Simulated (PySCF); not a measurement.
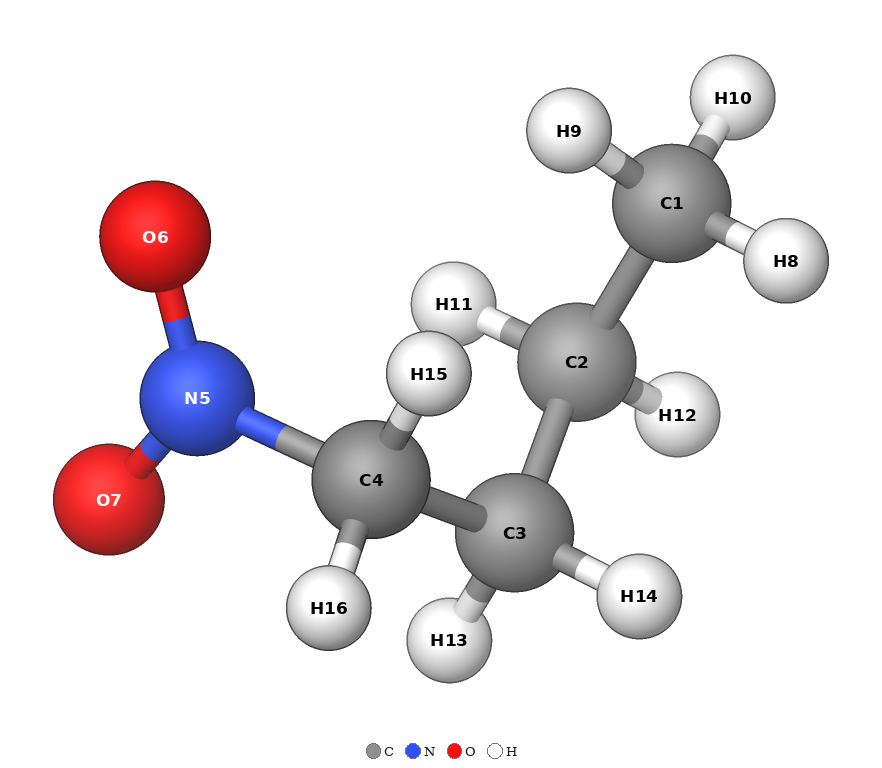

The computed structure is the end point of a GFN2-xTB optimisation. No frequency run is at hand to confirm it as a minimum. Electric field gradients from the ground-state density, B3LYP/pcJ-1 (PySCF 2.14.0), non-relativistic apart from any core potentials.

Give the largest field-gradient component, the quadrupole coupling constant and the asymmetry for 14N at N5 (Q = 20.44 mb), 17O at O6 (Q = −25.6 mb), 17O at O7 (Q = −25.6 mb), 2H at H8 (Q = 2.86 mb), 2H at H9 (Q = 2.86 mb), 2H at H10 (Q = 2.86 mb), 2H at H11 (Q = 2.86 mb).

```json
{"atom": "N5", "V_zz (a.u.)": "−0.316", "e²qQ/h (MHz)": "−1.52", "η": "0.36"}
{"atom": "O6", "V_zz (a.u.)": "−2.429", "e²qQ/h (MHz)": "14.61", "η": "0.44"}
{"atom": "O7", "V_zz (a.u.)": "−2.338", "e²qQ/h (MHz)": "14.06", "η": "0.50"}
{"atom": "H8", "V_zz (a.u.)": "0.304", "e²qQ/h (MHz)": "0.204", "η": "0.03"}
{"atom": "H9", "V_zz (a.u.)": "0.301", "e²qQ/h (MHz)": "0.202", "η": "0.02"}
{"atom": "H10", "V_zz (a.u.)": "0.306", "e²qQ/h (MHz)": "0.205", "η": "0.02"}
{"atom": "H11", "V_zz (a.u.)": "0.289", "e²qQ/h (MHz)": "0.194", "η": "0.03"}
```

Run time: the B3LYP/pcJ-1 indirect spin-spin coupling run behind this (16 atoms in its input) took 43 s of wall time on one thread (processor not recorded).
